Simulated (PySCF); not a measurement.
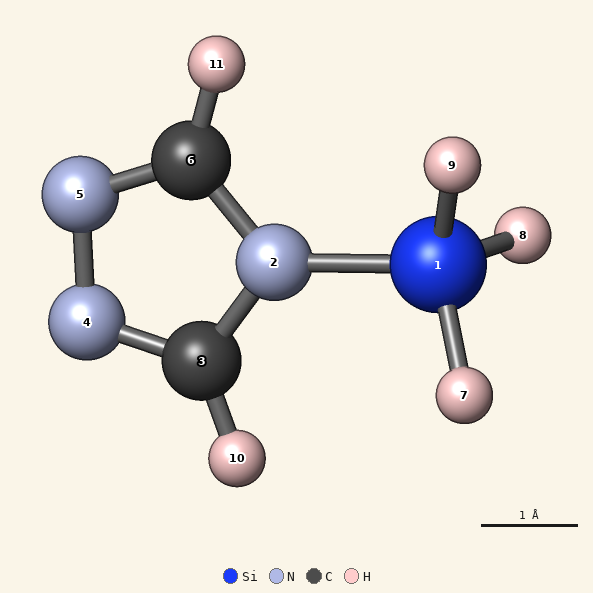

The structure (ball-and-stick view, seen at a tilt; atoms are numbered from 1 in the order of the input). Bond lengths as drawn: C–H 1.09 Å, C–N 1.30 to 1.37 Å, H–Si 1.49 Å, N–N 1.36 Å and N–Si 1.78 Å.

# Excited-state calculation of C$_{2}$H$_{5}$N$_{3}$Si

- system: C$_{2}$H$_{5}$N$_{3}$Si, SMILES [SiH3]n1cnnc1
- method: TDDFT wB97X-D/def2-SVPD, vertical, gas phase, core orbitals frozen in the response (PySCF 2.14.0)

The geometry comes from this level: PBE0-D3(BJ)/def2-SVP.

### Input
```
{"job": {"kind": "uv", "xc": "wB97X-D", "basis": "def2-SVPD", "ip": true}, "charge": 0, "multiplicity": 1}
Si    -1.612151     0.250037     0.167506
N      0.143818    -0.014354     0.008084
C      1.088726     0.810727    -0.553007
N      2.266445     0.256209    -0.541429
N      2.134010    -0.971703     0.032904
C      0.880599    -1.122584     0.350989
H     -1.810216     1.714772     0.327422
H     -2.316277    -0.244766    -1.046825
H     -2.050679    -0.504129     1.371367
H      0.861411     1.802535    -0.943215
H      0.452004    -2.000229     0.834516
```

The first line tells a small driver script what to run in PySCF; the rest is the geometry in Å.

Launch command:
```bash
OMP_NUM_THREADS=1 python <driver script> task.json out
```

### What the program printed
```
coarse grid: 10088 points
cycle   1  E = -532.4722018406  dE =  1.039e+00  |g| = 4.673e-01  |ddm| = 4.787e+00
cycle   2  E = -532.4571647489  dE =  1.504e-02  |g| = 6.041e-01  |ddm| = 1.638e+00
cycle   3  E = -532.5371054689  dE = -7.994e-02  |g| = 7.312e-02  |ddm| = 9.073e-01
cycle   4  E = -532.5382180385  dE = -1.113e-03  |g| = 3.392e-02  |ddm| = 1.691e-01
cycle   5  E = -532.5384669886  dE = -2.490e-04  |g| = 1.176e-02  |ddm| = 5.329e-02
cycle   6  E = -532.5385032056  dE = -3.622e-05  |g| = 1.595e-03  |ddm| = 2.371e-02
cycle   7  E = -532.5385049418  dE = -1.736e-06  |g| = 6.628e-04  |ddm| = 8.143e-03
final grid: 94184 points
cycle   8  E = -532.6054283710  dE = -6.637e-05  |g| = 5.337e-03  |ddm| = 1.351e-01
cycle   9  E = -532.6054295262  dE = -1.155e-06  |g| = 5.280e-03  |ddm| = 1.816e-02
cycle  10  E = -532.6054351258  dE = -5.600e-06  |g| = 4.045e-04  |ddm| = 7.176e-03
cycle  11  E = -532.6054352056  dE = -7.978e-08  |g| = 1.333e-04  |ddm| = 3.028e-03
cycle  12  E = -532.6054352123  dE = -6.699e-09  |g| = 8.124e-05  |ddm| = 5.805e-04
cycle  13  E = -532.6054352141  dE = -1.747e-09  |g| = 2.811e-05  |ddm| = 2.166e-04
cycle  14  E = -532.6054352144  dE = -3.002e-10  |g| = 7.934e-06  |ddm| = 8.116e-05
```

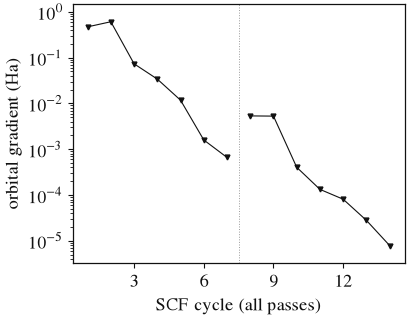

Convergence of the self-consistent field: orbital gradient against the SCF cycle. The dotted line marks the change from a coarse to the final integration grid. The first 7 cycles use a coarse grid, the final grid takes over at cycle 8, and the field converges after 14 cycles in all.

```
converged SCF energy = -532.6054352144

Static polarisability (au): isotropic 67.086, principal 49.825 70.032 81.400

Singlet excitations
state   eV       nm        f      main configurations
  1   5.8700    211.2   0.00001   H->L+1 0.75, H->L 0.09, H->L+4 0.08
  2   6.4955    190.9   0.01210   H->L+3 0.46, H->L+5 0.34, H->L+6 0.13
  3   6.9494    178.4   0.08492   H-1->L+1 0.61, H-1->L 0.26
  4   7.1657    173.0   0.00772   H-1->L 0.67, H-1->L+1 0.27
  5   7.2429    171.2   0.00176   H-1->L+3 0.46, H-2->L+1 0.29, H-1->L+5 0.09
  6   7.3283    169.2   0.00466   H->L 0.81, H->L+1 0.11
  7   7.4518    166.4   0.00128   H-3->L+1 0.70, H-3->L 0.09
  8   7.7142    160.7   0.00947   H-2->L 0.84
  9   8.0043    154.9   0.15989   H-1->L+3 0.39, H-2->L+1 0.36
 10   8.0201    154.6   0.00006   H-3->L+3 0.46, H-3->L+5 0.32, H-3->L+6 0.13

Triplet excitations (Tamm-Dancoff, eV): 4.9744 5.3861 5.4344 5.7254
Vertical ionisation energy (delta-SCF) = 9.6952 eV
```

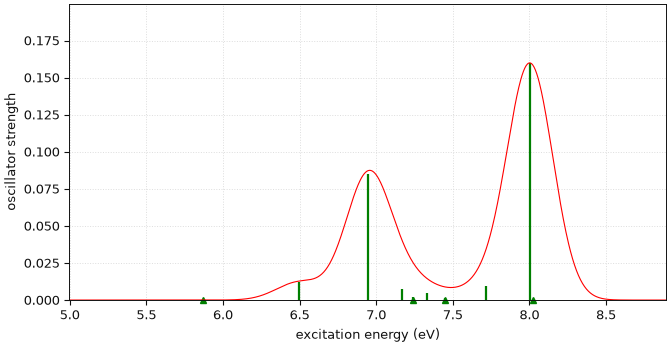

Computed excitations as sticks (degenerate states added up, dark ones marked on the axis), with a Gaussian envelope of 0.35 eV full width at half maximum, scaled to the tallest. Of the 10 states the lowest lies at 5.87 eV (f = 0.000); the strongest line is at 8.00 eV, or 155 nm (f = 0.160).

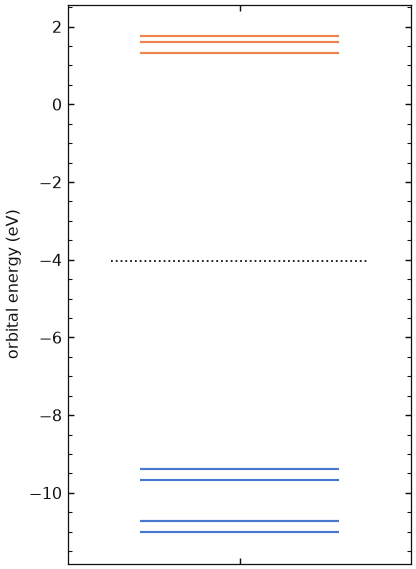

Orbital energies near the frontier; the dotted line parts filled from empty levels, and levels within 0.02 eV of each other stand side by side. Highest filled −9.40 eV, lowest empty 1.33 eV, 10.73 eV apart.

### Summary

- outcome: converged
- total energy: −532.605435 hartree
- HOMO: −9.40 eV
- LUMO: 1.33 eV
- dipole moment: 5.86 D
- mean polarisability: 67.09 a.u.
- vertical ionisation energy: 9.70 eV
- lowest singlet excitation: 5.87 eV
- hardware: 1 CPU thread, shared host
- wall time: 40 s
- peak memory: 0.8 GiB

Hardware: one thread of Intel Xeon 6975P-C. The machine was shared with other jobs.
